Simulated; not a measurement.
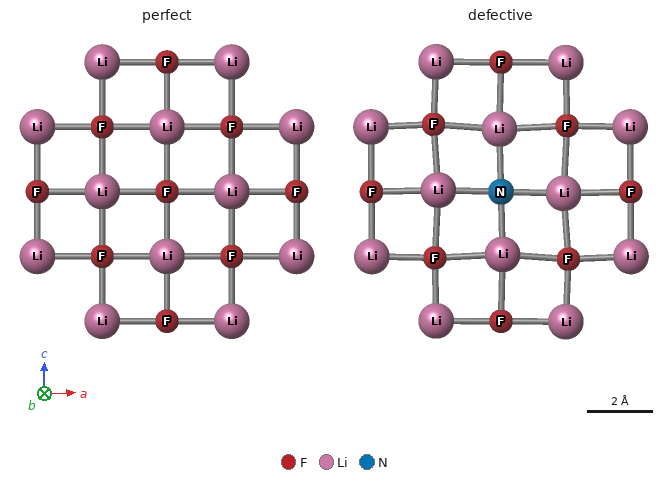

Left: perfect LiF. Right: the same region with one point defect, after relaxing the atoms in a supercell of 64 sites. Style: ball-and-stick. Shown: the atoms within 5.4 Å of one point, in a slice 3.4 Å thick across the line of sight, along the b axis.

Theory: DFT, PBEsol, PAW, plane waves. Set-up: plane-wave cutoff 420 eV; k-point mesh 1 × 1 × 1; mesh shifted by (0.25, 0.25, 0.25); collinear spin. Fermi-Dirac smearing of 0.01 eV. A uniform background neutralises the charged cell. The axes drawn are those of the host's conventional cell.

**Which defect is it?**

A fluorine atom is replaced by nitrogen.

The charge state of the cell is −1.

**How does the lattice respond?**

In the host the F atom has 6 Li at 2.00 Å; the N atom ends with 6 Li at 1.94 Å. Of the host's atoms, a fluorine atom moves furthest from its site, by 0.12 Å. The cell's net moment is 1.00 μB.

Limits of the set-up: the periodic images lie only 8.0 Å apart, so the values are limited by the cell's size; the cell is charged, on a uniform background, and energies carry no finite-size correction.

The PBEsol relaxation behind this (64 atoms in its input) took 69 s of wall time on 7 threads of Arm Neoverse V2. Launch command: `dft run in.yaml --threads 7 --pin off --max-ram 13300MiB --runs-dir r --events-out ev --progress --plain`. The machine was shared with other jobs. The program was a development build.
